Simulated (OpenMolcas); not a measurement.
## Single-point calculation, with input and output: AlSbH₃F (part 2 of 2)

The same run, continued: AlSbH₃F, SMILES [F][AlH][SbH2]; HF/ANO-R0, RHF, sfX2C (OpenMolcas 26.06). The geometry comes from this level: PBE0-D4/def2-TZVP.

Geometry of the input (Å):
```
F  -1.1146  -1.6324  1.2623
Al -0.3361  -1.0393  -0.0698
Sb 1.2799  1.0037  0.3348
H  -0.5948  -1.8007  -1.4317
H  0.8421  1.5920  -1.2099
H  -0.0344  1.8129  1.0681
```

**Log, continued**
```
++    Natural Bond Order analysis
      ---------------------------
      Based on LoProp computed density
      -------------------------------------------------------------------------------------
      Atom A       Atom B       Bond Order
      -------------------------------------------------------------------------------------
      NBO located      1.000 non-bonded electrons on atom F1
      NBO located      0.926 non-bonded electrons on atom F1
      NBO located      1.020 non-bonded electrons on atom F1
      NBO located      0.992 non-bonded electrons on atom AL2
      NBO located      1.000 non-bonded electrons on atom AL2
      NBO located      0.997 non-bonded electrons on atom AL2
      NBO located      0.999 non-bonded electrons on atom AL2
      NBO located      0.999 non-bonded electrons on atom AL2
      NBO located      0.993 non-bonded electrons on atom SB3
      NBO located      0.997 non-bonded electrons on atom SB3
      NBO located      0.998 non-bonded electrons on atom SB3
      NBO located      1.001 non-bonded electrons on atom SB3
      NBO located      1.001 non-bonded electrons on atom SB3
      NBO located      0.999 non-bonded electrons on atom SB3
      NBO located      0.999 non-bonded electrons on atom SB3
      NBO located      0.999 non-bonded electrons on atom SB3
      NBO located      0.999 non-bonded electrons on atom SB3
      NBO located      0.999 non-bonded electrons on atom SB3
      NBO located      1.000 non-bonded electrons on atom SB3
      NBO located      1.000 non-bonded electrons on atom SB3
      NBO located      1.000 non-bonded electrons on atom SB3
      NBO located      1.000 non-bonded electrons on atom SB3
      NBO located      1.000 non-bonded electrons on atom SB3
      NBO located      1.000 non-bonded electrons on atom SB3
      NBO located      1.000 non-bonded electrons on atom SB3
      NBO located      1.000 non-bonded electrons on atom SB3
      NBO located      1.000 non-bonded electrons on atom SB3
      NBO located      1.000 non-bonded electrons on atom SB3
      NBO located      1.000 non-bonded electrons on atom SB3
      NBO located      1.000 non-bonded electrons on atom SB3
      NBO located      1.000 non-bonded electrons on atom SB3
      The remaining    8.064 electrons are to be considered as diffuse
--

++    Molecular properties:
      ---------------------

      Charge (e):
                      =   -0.0000
      Dipole Moment (debye):
      Origin of the operator (angstrom)=    0.7340    0.3762    0.3590
                   X=  6.4613E-01               Y= -7.6910E-01               Z=  1.5373E+00           Total=  1.8364E+00
      Quadrupole Moment (debye*angstrom):
      Origin of the operator (angstrom)=    0.7340    0.3762    0.3590
                  XX= -5.6142E+01              XY= -4.3957E+00              XZ= -9.2089E-01              YY= -6.1885E+01
                  YZ= -3.9399E+00              ZZ= -6.3443E+01
      In traceless form (debye*angstrom)
                  XX=  6.5221E+00              XY= -6.5935E+00              XZ= -1.3813E+00              YY= -2.0925E+00
                  YZ= -5.9099E+00              ZZ= -4.4296E+00
--

--- Stop Module: scf /rc=_RC_ALL_IS_WELL_ ---

--- Start Module: localisation ---

                                           &LOCALISATION

                       available to each process: 1.9 GB of memory, 1 thread

 Header from vector file:

* SCF orbitals

 Pipek-Mezey localisation
 Convergence threshold:   1.0000E-06 (functional)
 Convergence threshold:   1.0000E-02 (gradient)
 Screening threshold  :   1.0000E-10 (orbital rotations)
 Frozen orbitals      :     21
 Orbitals to localise :     17

 CPU  time for localisation procedure:      0.00 seconds

++    Molecular orbitals:
      -------------------

      Title: Final localised MO's

      Molecular orbitals for symmetry species 1: a

      Basis set list:
        1 F1     1s                 10 AL2    3px                19 SB3    5s                 28 SB3    2pz                37 SB3    4d0
        2 F1     2s                 11 AL2    2py                20 SB3    2px                29 SB3    3pz                38 SB3    3d1+
        3 F1     2px                12 AL2    3py                21 SB3    3px                30 SB3    4pz                39 SB3    4d1+
        4 F1     2py                13 AL2    2pz                22 SB3    4px                31 SB3    5pz                40 SB3    3d2+
        5 F1     2pz                14 AL2    3pz                23 SB3    5px                32 SB3    3d2-               41 SB3    4d2+
        6 AL2    1s                 15 SB3    1s                 24 SB3    2py                33 SB3    4d2-               42 H4     1s
        7 AL2    2s                 16 SB3    2s                 25 SB3    3py                34 SB3    3d1-               43 H5     1s
        8 AL2    3s                 17 SB3    3s                 26 SB3    4py                35 SB3    4d1-               44 H6     1s
        9 AL2    2px                18 SB3    4s                 27 SB3    5py                36 SB3    3d0

  Index Energy  Occupation Coefficients ...

    1-1126.2000    2.0000         15 SB3    1s     ( 0.987),

    2 -174.9100    2.0000         16 SB3    2s     ( 0.972),

    3 -156.8700    2.0000         28 SB3    2pz    ( 0.920),

    4 -156.8700    2.0000         24 SB3    2py    ( 0.968),

    5 -156.8700    2.0000         20 SB3    2px    ( 0.911),

    6  -58.7910    2.0000          6 AL2    1s     ( 0.999),

    7  -35.8420    2.0000         17 SB3    3s     ( 0.982),

    8  -29.8030    2.0000         29 SB3    3pz    ( 0.922),

    9  -29.8020    2.0000         25 SB3    3py    ( 0.962),

   10  -29.8010    2.0000         21 SB3    3px    ( 0.907),

   11  -25.9470    2.0000          1 F1     1s     ( 1.000),

   12  -20.5630    2.0000         36 SB3    3d0    ( 0.756),    38 SB3    3d1+   (-0.488),

   13  -20.5630    2.0000         34 SB3    3d1-   (-0.855),

   14  -20.5620    2.0000         36 SB3    3d0    ( 0.528),    38 SB3    3d1+   ( 0.709),    40 SB3    3d2+   (-0.362),

   15  -20.5610    2.0000         32 SB3    3d2-   ( 0.848),

   16  -20.5600    2.0000         38 SB3    3d1+   ( 0.444),    40 SB3    3d2+   ( 0.778),

   17   -6.5501    2.0000         18 SB3    4s     ( 0.997),

   18   -5.0981    2.0000          7 AL2    2s     ( 0.999),

   19   -4.6128    2.0000         30 SB3    4pz    ( 0.924),

   20   -4.6087    2.0000         26 SB3    4py    ( 0.948),

   21   -4.6035    2.0000         22 SB3    4px    ( 0.893),

   22    0.0000    2.0000          9 AL2    2px    ( 0.412),    11 AL2    2py    ( 0.705),    13 AL2    2pz    ( 0.578),

   23    0.0000    2.0000          9 AL2    2px    (-0.482),    13 AL2    2pz    ( 0.796),

   24    0.0000    2.0000          9 AL2    2px    (-0.773),    11 AL2    2py    ( 0.606),

   25    0.0000    2.0000         35 SB3    4d1-   ( 0.451),    37 SB3    4d0    (-0.578),    39 SB3    4d1+   (-0.600),

   26    0.0000    2.0000         33 SB3    4d2-   ( 0.388),    37 SB3    4d0    ( 0.654),    39 SB3    4d1+   (-0.599),

   27    0.0000    2.0000         35 SB3    4d1-   (-0.777),

   28    0.0000    2.0000         33 SB3    4d2-   ( 0.825),    37 SB3    4d0    (-0.420),

   29    0.0000    2.0000         41 SB3    4d2+   ( 0.872),

   30    0.0000    2.0000          2 F1     2s     ( 0.891),

   31    0.0000    2.0000         19 SB3    5s     (-0.935),

   32    0.0000    2.0000          2 F1     2s     (-0.387),     3 F1     2px    (-0.333),     5 F1     2pz    ( 0.639),

   33    0.0000    2.0000          3 F1     2px    (-0.456),     4 F1     2py    (-0.654),     5 F1     2pz    (-0.526),

   34    0.0000    2.0000          3 F1     2px    ( 0.696),     4 F1     2py    (-0.601),

   35    0.0000    2.0000         42 H4     1s     (-0.752),

   36    0.0000    2.0000         31 SB3    5pz    (-0.394),    43 H5     1s     ( 0.698),

   37    0.0000    2.0000         23 SB3    5px    ( 0.371),    44 H6     1s     (-0.705),

   38    0.0000    2.0000          8 AL2    3s     (-0.433),    12 AL2    3py    (-0.288),    23 SB3    5px    ( 0.382),    27 SB3    5py    ( 0.475),

   39    0.0098    0.0000         10 AL2    3px    ( 0.697),    12 AL2    3py    (-0.668),

   40    0.0692    0.0000          8 AL2    3s     (-1.114),    27 SB3    5py    (-0.643),    42 H4     1s     ( 0.753),

   41    0.0961    0.0000         31 SB3    5pz    ( 1.067),    43 H5     1s     ( 1.103),

   42    0.1012    0.0000         19 SB3    5s     (-0.706),    23 SB3    5px    ( 0.760),    27 SB3    5py    (-0.744),    44 H6     1s     ( 1.110),

   43    0.2188    0.0000          2 F1     2s     ( 0.590),     5 F1     2pz    (-0.387),     8 AL2    3s     (-0.470),    10 AL2    3px    ( 0.590),
                                  12 AL2    3py    ( 0.529),    14 AL2    3pz    (-0.703),

   44    0.2716    0.0000         12 AL2    3py    ( 0.971),    14 AL2    3pz    ( 1.206),    42 H4     1s     ( 1.474),

--

--- Stop Module: localisation /rc=_RC_ALL_IS_WELL_ ---

--- Start Module: localisation ---

                                           &LOCALISATION

                       available to each process: 1.9 GB of memory, 1 thread

 Header from vector file:

*Localised orbitals

 Pipek-Mezey localisation
 Convergence threshold:   1.0000E-06 (functional)
 Convergence threshold:   1.0000E-02 (gradient)
 Screening threshold  :   1.0000E-10 (orbital rotations)
 Frozen orbitals      :     38
 Orbitals to localise :      6

 CPU  time for localisation procedure:      0.00 seconds

++    Molecular orbitals:
      -------------------

      Title: Final localised MO's

      Molecular orbitals for symmetry species 1: a

      Basis set list:
        1 F1     1s                 10 AL2    3px                19 SB3    5s                 28 SB3    2pz                37 SB3    4d0
        2 F1     2s                 11 AL2    2py                20 SB3    2px                29 SB3    3pz                38 SB3    3d1+
        3 F1     2px                12 AL2    3py                21 SB3    3px                30 SB3    4pz                39 SB3    4d1+
        4 F1     2py                13 AL2    2pz                22 SB3    4px                31 SB3    5pz                40 SB3    3d2+
        5 F1     2pz                14 AL2    3pz                23 SB3    5px                32 SB3    3d2-               41 SB3    4d2+
        6 AL2    1s                 15 SB3    1s                 24 SB3    2py                33 SB3    4d2-               42 H4     1s
        7 AL2    2s                 16 SB3    2s                 25 SB3    3py                34 SB3    3d1-               43 H5     1s
        8 AL2    3s                 17 SB3    3s                 26 SB3    4py                35 SB3    4d1-               44 H6     1s
        9 AL2    2px                18 SB3    4s                 27 SB3    5py                36 SB3    3d0

  Index Energy  Occupation Coefficients ...

    1-1126.2000    2.0000         15 SB3    1s     ( 0.987),

    2 -174.9100    2.0000         16 SB3    2s     ( 0.972),

    3 -156.8700    2.0000         28 SB3    2pz    ( 0.920),

    4 -156.8700    2.0000         24 SB3    2py    ( 0.968),

    5 -156.8700    2.0000         20 SB3    2px    ( 0.911),

    6  -58.7910    2.0000          6 AL2    1s     ( 0.999),

    7  -35.8420    2.0000         17 SB3    3s     ( 0.982),

    8  -29.8030    2.0000         29 SB3    3pz    ( 0.922),

    9  -29.8020    2.0000         25 SB3    3py    ( 0.962),

   10  -29.8010    2.0000         21 SB3    3px    ( 0.907),

   11  -25.9470    2.0000          1 F1     1s     ( 1.000),

   12  -20.5630    2.0000         36 SB3    3d0    ( 0.756),    38 SB3    3d1+   (-0.488),

   13  -20.5630    2.0000         34 SB3    3d1-   (-0.855),

   14  -20.5620    2.0000         36 SB3    3d0    ( 0.528),    38 SB3    3d1+   ( 0.709),    40 SB3    3d2+   (-0.362),

   15  -20.5610    2.0000         32 SB3    3d2-   ( 0.848),

   16  -20.5600    2.0000         38 SB3    3d1+   ( 0.444),    40 SB3    3d2+   ( 0.778),

   17   -6.5501    2.0000         18 SB3    4s     ( 0.997),

   18   -5.0981    2.0000          7 AL2    2s     ( 0.999),

   19   -4.6128    2.0000         30 SB3    4pz    ( 0.924),

   20   -4.6087    2.0000         26 SB3    4py    ( 0.948),

   21   -4.6035    2.0000         22 SB3    4px    ( 0.893),

   22    0.0000    2.0000          9 AL2    2px    ( 0.412),    11 AL2    2py    ( 0.705),    13 AL2    2pz    ( 0.578),

   23    0.0000    2.0000          9 AL2    2px    (-0.482),    13 AL2    2pz    ( 0.796),

   24    0.0000    2.0000          9 AL2    2px    (-0.773),    11 AL2    2py    ( 0.606),

   25    0.0000    2.0000         35 SB3    4d1-   ( 0.451),    37 SB3    4d0    (-0.578),    39 SB3    4d1+   (-0.600),

   26    0.0000    2.0000         33 SB3    4d2-   ( 0.388),    37 SB3    4d0    ( 0.654),    39 SB3    4d1+   (-0.599),

   27    0.0000    2.0000         35 SB3    4d1-   (-0.777),

   28    0.0000    2.0000         33 SB3    4d2-   ( 0.825),    37 SB3    4d0    (-0.420),

   29    0.0000    2.0000         41 SB3    4d2+   ( 0.872),

   30    0.0000    2.0000          2 F1     2s     ( 0.891),

   31    0.0000    2.0000         19 SB3    5s     (-0.935),

   32    0.0000    2.0000          2 F1     2s     (-0.387),     3 F1     2px    (-0.333),     5 F1     2pz    ( 0.639),

   33    0.0000    2.0000          3 F1     2px    (-0.456),     4 F1     2py    (-0.654),     5 F1     2pz    (-0.526),

   34    0.0000    2.0000          3 F1     2px    ( 0.696),     4 F1     2py    (-0.601),

   35    0.0000    2.0000         42 H4     1s     (-0.752),

   36    0.0000    2.0000         31 SB3    5pz    (-0.394),    43 H5     1s     ( 0.698),

   37    0.0000    2.0000         23 SB3    5px    ( 0.371),    44 H6     1s     (-0.705),

   38    0.0000    2.0000          8 AL2    3s     (-0.433),    12 AL2    3py    (-0.288),    23 SB3    5px    ( 0.382),    27 SB3    5py    ( 0.475),

   39    0.0000    0.0000         10 AL2    3px    (-0.771),    12 AL2    3py    ( 0.643),

   40    0.0000    0.0000          8 AL2    3s     ( 0.789),    10 AL2    3px    ( 0.571),    12 AL2    3py    ( 0.771),    19 SB3    5s     (-0.546),
                                  23 SB3    5px    ( 0.525),    27 SB3    5py    ( 0.831),

   41    0.0000    0.0000         31 SB3    5pz    ( 1.036),    43 H5     1s     ( 1.277),

   42    0.0000    0.0000         23 SB3    5px    ( 0.772),    44 H6     1s     ( 1.272),

   43    0.0000    0.0000          2 F1     2s     (-0.606),     5 F1     2pz    ( 0.388),     8 AL2    3s     ( 0.512),    10 AL2    3px    (-0.544),
                                  12 AL2    3py    (-0.464),    14 AL2    3pz    ( 0.766),

   44    0.0000    0.0000          8 AL2    3s     ( 1.069),    14 AL2    3pz    (-1.200),    42 H4     1s     (-1.655),

--

--- Stop Module: localisation /rc=_RC_ALL_IS_WELL_ ---

.##################.
.# Happy landing! #.
.##################.

    Timing: Wall=3.88 User=3.35 System=0.51
```

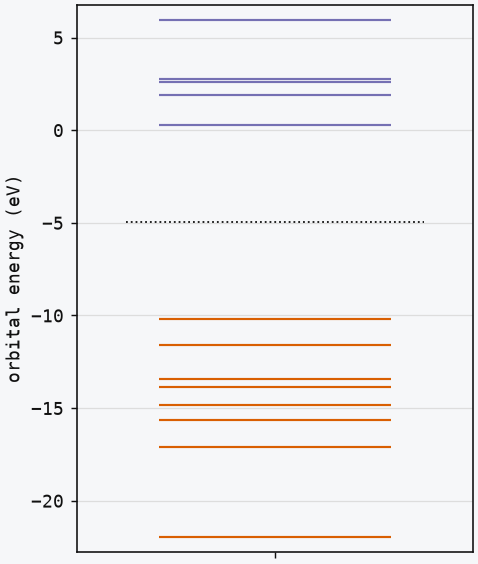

**Figure 1.** Orbital energies near the frontier; the dotted line parts filled from empty levels, and levels within 0.02 eV of each other stand side by side. Highest filled −10.16 eV, lowest empty 0.27 eV, 10.43 eV apart.

**Key numbers**

```csv
quantity,value
outcome,converged
total energy,−6821.283557 hartree
basis functions,44
HOMO,−10.16 eV
LUMO,0.27 eV
dipole moment,1.84 debye
wall time,4.2 s
peak memory,0.41 GiB
```

Hardware used: one thread of Arm Neoverse V2. The host was shared with other jobs.
